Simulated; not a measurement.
**AgHPt (built on the sites of a database entry of LiHPd): following an unstable mode**

Which phase does AgHPt (built on the sites of a database entry of LiHPd) fall into along its unstable mode, and how much energy does it gain?

Main program and level: unnamed code; DFT r2SCAN, scalar-relativistic, plane waves, PAW.

The structure was built from a prototype and need not be the compound's stable phase.

### 1. Set-up

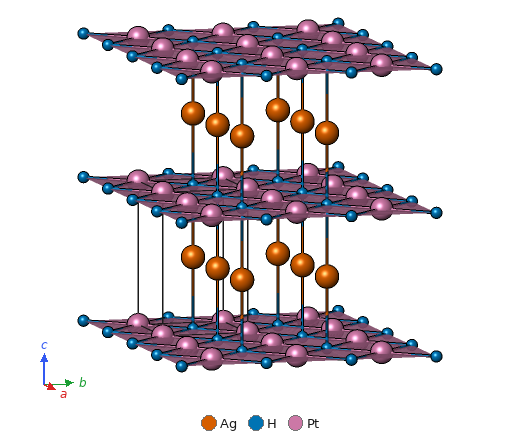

Start, viewed slightly off an axis; silver orange, hydrogen blue, platinum pink. 3×2×2 cells are drawn. Some periodic images of atoms are drawn too.

### 2. Zone-centre response

The cell comes from relaxations at this level that are not shown. The zone centre is the only wavevector solved here; it holds the modes that light can see, as far as symmetry allows. No field response is asked, since the mesh shows no gap.

Contents of input.yaml:

```yaml
crystal:
  lattice:
    - [2.7912040581, 0.0, 0.0]
    - [0.0, 2.7912040581, 0.0]
    - [0.0, 0.0, 4.5757372868]
  atoms:
    - { symbol: Ag, position: [0.5, 0.5, 0.5] }
    - { symbol: H, position: [0.5, 0.5, 0.0] }
    - { symbol: Pt, position: [0.0, 0.0, 0.0] }
kpoints:
  mp_grid: { grid: [16, 16, 12] }
hamiltonian:
  xc: r2scan
scf:
  occupations: { method: methfessel_paxton, width: 0.2 }
output:
  eigenvalues: true
phonons:
  method: dfpt
```

Command:

```bash
dft run input.yaml --threads 8 --pin off --max-ram 14336MiB --backend cpu --events-out ev --progress --plain --runs-dir out
```

Numbers of over 12 decimals in the logs are rounded to 6 here.

The log of the run:

```text
Engine: dft, aarch64-unknown-linux-gnu
Pseudopotentials: kind: paw
Pseudopotential: Ag, paw, valence charge 19, recommended cutoff 500 eV (meta_gga), Ag.paw
Pseudopotential: H, paw, valence charge 1, recommended cutoff 500 eV (meta_gga), H.paw
Pseudopotential: Pt, paw, valence charge 18, recommended cutoff 500 eV (meta_gga), Pt.paw
Functional definition: r2SCAN
  parameter k0 = 0.174
  parameter k1 = 0.065
  parameter a1 = 4.9479
  exchange = r2scan_x(k0 = k0, k1 = k1, a1 = a1)
  correlation = r2scan_c
Crystal: 3 atoms, lattice volume = 35.649 Å³
Basis set: ecut = 500 eV, 873 PW (Γ), exchange–correlation on 120×120×180 points (125 copies of the dense FFT grid, shifted against one another)
Bands: 23, of which v1, the nominal top of the filled ones, is band 19 counted from 1 (18 counted from 0)
Symmetry: 16 space group operations
k-points: 882 of 3072 (irreducible under 2 space group operations, time reversal used)
Non-local potential: Ag, projectors of the file, l = 0: 3, l = 1: 2, l = 2: 2, l = 3: 1
Non-local potential: H, projectors of the file, l = 0: 2, l = 1: 1
Non-local potential: Pt, projectors of the file, l = 0: 3, l = 1: 2, l = 2: 2, l = 3: 1
PAW form: soft (Blöchl's): semilocal exchange-correlation on the pseudo side does not see the compensation charge
PAW frozen core: Ag, regenerated for the run's functional (the file was generated under x = pbe(κ = 0.804, μ = 0.219515), c = pbe(β = 0.066725))
PAW frozen core: Pt, regenerated for the run's functional (the file was generated under x = pbe(κ = 0.804, μ = 0.219515), c = pbe(β = 0.066725))
PAW one-centre angular grid: Ag, 590 points (default); XC on 160 Gauss nodes
PAW one-centre angular grid: H, 302 points (default); XC on 160 Gauss nodes
PAW one-centre angular grid: Pt, 590 points (default); XC on 160 Gauss nodes
Initial density: superposition of atomic densities (neutral atoms: chi_scale 0, normalization atom), corrected by the library's trained network
Initial wavefunctions: pseudopotential atomic-orbital guess
Functional: x = r2scan, c = r2scan; τ floored in thin density (d = 2e-4 eV/Å³)
SCF iter   1: F=—  HF=-20156.649310 eV  |F-HF|=—  |Δ(HF+E_count)|=         —  Δρ=1.77e-2  dr2=1.27e-1  dr2_τ=1.71e-2  ethr=1.77e-3  ⟨swp⟩=4.8  Hψ=74459  notcnv=0
preconditioner: auto → Kerker (q_TF=auto, 2.757 Å⁻¹)  [metal: Δε(μ)=0.005 eV  Ē_g=10.329 eV  σ=0.200 eV  W_gap=0.02  n_scr=16 (ndim 8)  ℏωp=29.2 eV  f_vac=0.000  D(μ)=0.57/eV (n_scr^D=2)]
SCF iter   2: F=—  HF=-20156.628518 eV  |F-HF|=—  |Δ(HF+E_count)|=   2.08e-2  S|Δr|=    0.00e0  Δρ=8.38e-3  dr2=2.33e-2  dr2_τ=3.01e-3  ethr=3.35e-4  ⟨swp⟩=1.0  Hψ=27361  notcnv=0
SCF iter   3: F=—  HF=-20156.629925 eV  |F-HF|=—  |Δ(HF+E_count)|=   1.41e-3  S|Δr|=    0.00e0  Δρ=3.16e-3  dr2=4.61e-3  dr2_τ=1.19e-4  ethr=6.14e-5  ⟨swp⟩=1.9  Hψ=25838  notcnv=0
SCF iter   4: F=—  HF=-20156.629935 eV  |F-HF|=—  |Δ(HF+E_count)|=   9.93e-6  S|Δr|=    0.00e0  Δρ=8.31e-4  dr2=4.70e-4  dr2_τ=1.17e-5  ethr=1.21e-5  ⟨swp⟩=2.3  Hψ=27911  notcnv=0
SCF iter   5: F=—  HF=-20156.629959 eV  |F-HF|=—  |Δ(HF+E_count)|=   2.37e-5  S|Δr|=    0.00e0  Δρ=5.62e-4  dr2=1.05e-4  dr2_τ=5.78e-6  ethr=1.24e-6  ⟨swp⟩=2.0  Hψ=28801  notcnv=0
SCF iter   6: F=—  HF=-20156.629936 eV  |F-HF|=—  |Δ(HF+E_count)|=   2.27e-5  S|Δr|=    0.00e0  Δρ=1.86e-4  dr2=1.58e-5  dr2_τ=7.05e-7  ethr=2.77e-7  ⟨swp⟩=2.1  Hψ=31385  notcnv=0
SCF iter   7: F=—  HF=-20156.629942 eV  |F-HF|=—  |Δ(HF+E_count)|=   6.44e-6  S|Δr|=    0.00e0  Δρ=7.54e-5  dr2=2.54e-6  dr2_τ=1.26e-7  ethr=4.15e-8  ⟨swp⟩=2.0  Hψ=31432  notcnv=0
SCF iter   8: F=—  HF=-20156.629958 eV  |F-HF|=—  |Δ(HF+E_count)|=   1.55e-5  S|Δr|=    0.00e0  Δρ=1.84e-5  dr2=1.02e-7  dr2_τ=4.61e-9  ethr=6.69e-9  ⟨swp⟩=2.0  Hψ=28857  notcnv=0  defer=3
SCF iter   9: F=—  HF=-20156.629958 eV  |F-HF|=—  |Δ(HF+E_count)|=   5.29e-8  S|Δr|=    0.00e0  Δρ=3.17e-6  dr2=3.84e-9  dr2_τ=2.13e-10  ethr=2.69e-10  ⟨swp⟩=2.0  Hψ=34409  notcnv=0  defer=3
SCF iter  10: F=—  HF=-20156.629958 eV  |F-HF|=—  |Δ(HF+E_count)|=   3.33e-9  S|Δr|=    0.00e0  Δρ=9.40e-7  dr2=2.18e-10  dr2_τ=2.54e-11  ethr=1.01e-11  ⟨swp⟩=2.0  Hψ=29626  notcnv=0  defer=3
SCF iter  11: F=-20156.629958 eV  HF=-20156.629958 eV  |F-HF|=2.18e-11  |Δ(HF+E_count)|=  2.18e-10  S|Δr|=    0.00e0  Δρ=1.74e-7  dr2=6.35e-12  dr2_τ=2.95e-13  ethr=1.00e-12  ⟨swp⟩=4.7  Hψ=101404  notcnv=0
the search or the solves at the SCF's close seem to have found levels that the self-consistency loop had missed (the run counts 3). By its estimate they hold under 1e-12 electrons; where the run keeps them, the occupations were computed again with them
SCF 1 converged in 11 iterations: F = -20156.629958 eV  dr2 = 6.35e-12
  greatest PAW one-centre occupation: 1.001 electrons in one spin orbital (limit 2), on the Ag atom at site 0 (counted from 0), in its partial waves of l = 1
DFPT response loops at Γ: preconditioner auto → Kerker (q_TF=auto, 2.757 Å⁻¹) (partly filled bands, converged f_vac=0.000); β = 1.00, the filter's whole step (`scf.mixing.beta` (0.50) is not read by the response loops under this deck's `scf.mixing.preconditioner`; to damp them name `kerker` or `kerker_dos`, under which they read `scf.mixing.beta`, and type it under 1.00, their step now; both keys bind the ground state too); Broyden in place of MSR1
SCF converged after 11 iterations
Stability not checked: this state was not tested for a lower state beside it, because cold or Methfessel-Paxton smearing, or corrected tetrahedra, fill the levels in a way that the test cannot read (fill_not_monotonic; see scf.lower_state_search)
Free energy (F): -20156.629958 eV
Harris-Foulkes:  -20156.629958 eV  (|F-HF|=2.18e-11)
Internal energy: -20156.629238 eV  (E = F + TS)
E sigma→0 (E₀):  -20156.629778 eV
Entropy (-TS):   -0.000720 eV (-0.240 meV/atom)
Fermi energy:    18.321337 eV
--- Per-component energies (eV) ---
  E_band       = -453.388709
  E_kinetic    = 1180.719002
  E_local      = -3896.627503  (includes V_loc(G=0)·N_el)
  E_nonlocal   = 286.379588
  E_hartree    = 1637.806017
  E_xc         = -437.608999
  E_vxc        = -613.258415  (∫ρ·V_xc dr)
  E_paw        = -13404.065959  (= ΣΔE_a)
  E_vpaw       = -727.396767  (= ΣTr[D̂ρ^β])
  E_aug_tail   = 0.000014  (compensation charges beyond the density's cutoff)
  E_vtau       = 41.183366  (kinetic-family band-sum trace: ∫τ·v_τ [+ j·A + Jᵃ·Aᵃ] dr)
  E_ewald      = -5522.490593
  E_core_change = -0.740805  (= ΣΔE_core)
  E_smearing   = -0.000720  (= −TS)
  E_closure    = 0.000000  (closes the sum)
  Σ components = -20156.629958   (vs F -20156.629958, Δ=0.00e0)
--- Band table (eV; the first three rows and the last of 882) ---
  k-point 0: bands = [... 15 lower, 14.9771, 17.0318, 17.0318, 17.2169, 18.1367, 22.0968, 29.4772, 29.9804]
  k-point 1: bands = [... 15 lower, 14.9787, 16.9971, 16.9971, 17.2146, 17.7658, 22.5707, 29.4456, 30.0831]
  k-point 2: bands = [... 15 lower, 14.9828, 16.9011, 16.9011, 16.9847, 17.2085, 23.6508, 29.3771, 30.3807]
  k-point 881: bands = [... 15 lower, 15.7375, 16.2601, 18.7519, 23.3073, 23.3073, 24.4823, 25.4128, 25.4291]
--- Phonons (Γ-DFPT): 6 representative perturbations + reference, on 882 of 3072 k-points (Σ response iterations 48) ---
  k mesh reduced under 2 symmetry operations, with k and −k counted as one. Each operation leaves every solved perturbation unchanged. A smaller set is not considered because the functional reads the kinetic-energy density
  ASR residual: 8.724e-5 → 0.000e0 eV/Å²; symmetrization residual: 2.958e-6 eV/Å²
  ASR residual per site (eV/Å²): 5.32e-5 5.37e-6 8.72e-5
  Γ frequencies (cm⁻¹): -461.65 -461.65 0.00 0.00 0.00 57.20 57.20 129.04 668.04
  non-analytic LO–TO correction: not included (Born effective charges unavailable; polar crystals: no LO–TO splitting at Γ)
```

It took 4.3 min on 8 threads of Arm Neoverse V2, shared host; peak memory 2.6 GiB; 33 min of CPU time.

This step gave:

```yaml
volume_per_atom: 11.88 Å³
gap_on_the_k_mesh: 0 eV
sum_rule_residual_before_enforcement: 8.72e-5 eV/Å²
point_group: 4/mmm
highest_optical_mode_at_the_zone_centre_no_lo_to_term: 668.0 cm⁻¹
lowest_optical_zone_centre_mode: -461.6 cm⁻¹
```

Patterns of degenerate modes are one choice out of their space. Modes at Γ, with each element's share of the kinetic energy (negative means imaginary):

```tsv
mode	frequency (cm⁻¹)	symmetry	Ag %	H %	Pt %
1	-461.6	Eu	0	100	0
2	-461.6	Eu	0	100	0
3	0.0	acoustic	35	0	64
4	0.0	acoustic	35	0	64
5	0.0	acoustic	35	0	64
6	57.2	Eu	64	0	36
7	57.2	Eu	64	0	36
8	129.0	A2u	64	1	36
9	668.0	A2u	1	99	0
```

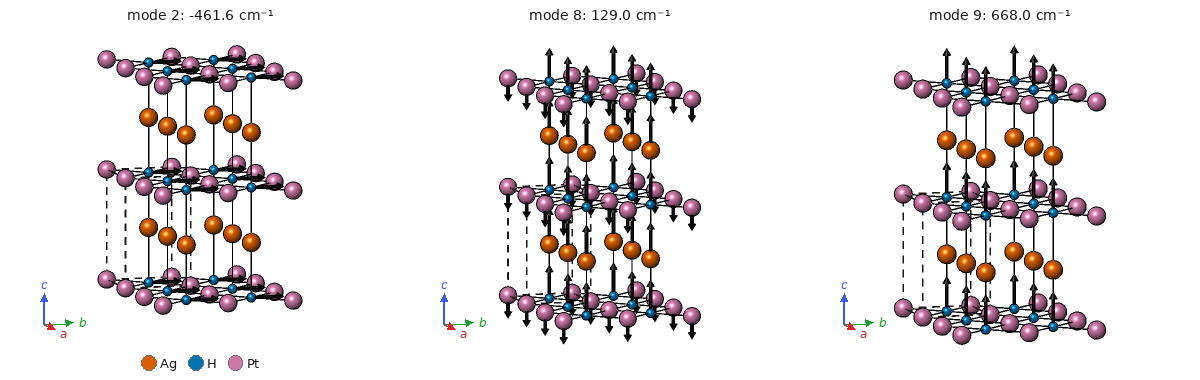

Displacement patterns of modes 2, 8 and 9 at Γ; arrows are exaggerated. 3×2×2 cells are drawn. Some periodic images of atoms are drawn too.

Before it was imposed, the acoustic sum rule was missed by 8.7e-5 eV/Å². Small misses are needed for a sound result but don't prove that mesh and cutoff are converged. The lowest optical mode is imaginary, 461.6i cm⁻¹, so the energy falls along it.

### 3. The mode frozen in, largest atomic shift 0 Å

The mode followed lies at Γ with frequency 461.6i cm⁻¹ and is 2-fold degenerate, the softest among the wavevectors solved. At small amplitude the distorted cell has space group no. 38 by a symmetry search on the positions. The undistorted cell that holds it gives the zero of energy on the same k mesh.

Edit input.yaml of step 2 so:

```diff
@@ -16,4 +16,4 @@
 output:
+  forces: true
+  stress: true
   eigenvalues: true
-phonons:
-  method: dfpt
```

The log of the run:

```text
[...]
Crystal: 3 atoms, lattice volume = 35.649 Å³
Basis set: ecut = 500 eV, 873 PW (Γ), exchange–correlation on 96×96×144 points (64 copies of the dense FFT grid, shifted against one another)
Bands: 23, of which v1, the nominal top of the filled ones, is band 19 counted from 1 (18 counted from 0)
Symmetry: 16 space group operations
[...]
k-points: 315 of 3072
[...]
--- Band table (eV; the first three rows and the last of 315) ---
  k-point 0: bands = [... 15 lower, 14.9771, 17.0318, 17.0318, 17.2169, 18.1367, 22.0968, 29.4773, 29.9804]
  k-point 1: bands = [... 15 lower, 14.9786, 16.9971, 16.9971, 17.2147, 17.7658, 22.5707, 29.4456, 30.0831]
  k-point 2: bands = [... 15 lower, 14.9828, 16.9011, 16.9011, 16.9847, 17.2086, 23.6508, 29.3771, 30.3807]
  k-point 314: bands = [... 15 lower, 15.7375, 16.2601, 18.7519, 23.3073, 23.3073, 24.4823, 25.4128, 25.4291]
[key lines of the parts left out:]
SCF converged after 9 iterations
Free energy (F): -20156.629958 eV
Fermi energy:    18.321339 eV
P = ⅓ Tr σ = -0.0002 GPa (-0.002 kbar)
```

Elapsed: 4.5 s, on 8 threads; peak memory 0.64 GiB; 33 s of CPU time.

Numbers from this step:

| Property | Result |
| --- | --- |
| pressure | -2.35e-4 GPa |
| energy from the undistorted cell | 0 meV/atom |

The run ends at a pressure of 0.00 GPa.

### 4. The mode frozen in, largest atomic shift 0.22 Å

The atoms are moved along the unstable eigenvector, the largest shift by 0.22 Å, with the cell fixed.

input.yaml, the sections that differ from step 3:

```yaml
crystal:
  lattice:
    - [2.7912040581, 0.0, 0.0]
    - [0.0, 2.7912040581, 0.0]
    - [0.0, 0.0, 4.5757372868]
  atoms:
    - { symbol: Ag, position: [0.4998585805, 0.5001414195, 0.5] }
    - { symbol: H, position: [0.5557334715, 0.4442665285, 0.0] }
    - { symbol: Pt, position: [-0.0002097798, 0.0002097798, 0.0] }
# kpoints, hamiltonian, scf, output: as in step 3
```

The log of the run:

```text
[...]
Crystal: 3 atoms, lattice volume = 35.649 Å³
Basis set: ecut = 500 eV, 873 PW (Γ), exchange–correlation on 96×96×144 points (64 copies of the dense FFT grid, shifted against one another)
Bands: 23, of which v1, the nominal top of the filled ones, is band 19 counted from 1 (18 counted from 0)
Symmetry: 4 space group operations
[...]
--- Band table (eV; the first three rows and the last of 511) ---
  k-point 0: bands = [... 15 lower, 14.9691, 16.9787, 17.0249, 17.1224, 18.1421, 22.0746, 28.3823, 30.0599]
  k-point 1: bands = [... 15 lower, 14.9707, 16.9429, 16.9903, 17.1201, 17.7707, 22.5455, 28.4256, 30.1638]
  k-point 2: bands = [... 15 lower, 14.9750, 16.8358, 16.8945, 16.9951, 17.1152, 23.6141, 28.5495, 30.4649]
  k-point 510: bands = [... 15 lower, 15.7308, 16.2313, 18.7084, 22.4909, 23.3130, 25.3588, 25.4139, 25.4210]
[key lines of the parts left out:]
SCF converged after 8 iterations
Free energy (F): -20156.636437 eV
Fermi energy:    18.299258 eV
P = ⅓ Tr σ = 1.4106 GPa (14.106 kbar)
```

Run time: 9.7 s. Hardware: 8 threads; peak memory 0.86 GiB.

This step gave:

```yaml
pressure: 1.411 GPa
energy_from_the_undistorted_cell: -2.171 meV/atom
```

The energy, extrapolated to zero smearing, is -2.17 meV/atom against the undistorted cell.

The run ends at a pressure of 1.41 GPa, with forces up to 0.10 eV/Å.

### 5. Energy along the mode, all amplitudes (two of the runs are shown above)

An imaginary frequency means negative curvature, so the energy should fall and then rise again as anharmonic terms take over.

This step gave:

| Quantity | Value |
| --- | --- |
| depth at the lowest point sampled | 2.171 meV/atom |
| largest atomic shift at that point | 0.22 Å |

The energy from the parent by largest atomic shift:

```tsv
largest atomic shift (Å)	energy from the parent (meV/atom)
0.000	0
0.040	-0.208
0.080	-0.777
0.140	-1.92
0.220	-2.17
0.320	6.15
```

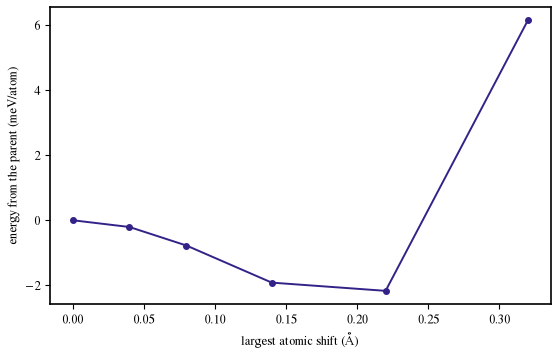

Energy from the parent against largest atomic shift.

Displacement at unit largest shift by atom:

```tsv
atom	x (Å)	y (Å)	z (Å)	size
Ag1	-0.002	0.002	0.000	0.003
H2	0.707	-0.707	0.000	1.000
Pt3	-0.003	0.003	0.000	0.004
```

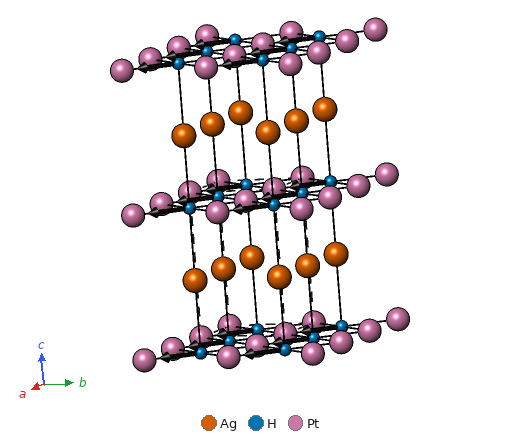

Displacement at unit largest shift as arrows, the longest 1.000 Å. 3×2×2 cells are drawn. Some periodic images of atoms are drawn too.

The lowest of the steps tried is at 0.22 Å, 2.17 meV/atom below the parent; the bottom of the well need not coincide with a step.

(Part 1 of 2 ends here.)

[Logs are printed without paths, hosts, clocks, repeated set-up lines and the standing remarks that a program may print on its own settings, such as how far it seeks lower states.]

[Hosts, paths, dates, database ids (printed as entryN), source tags and the programs' standing remarks are cut or masked in the printed files.]
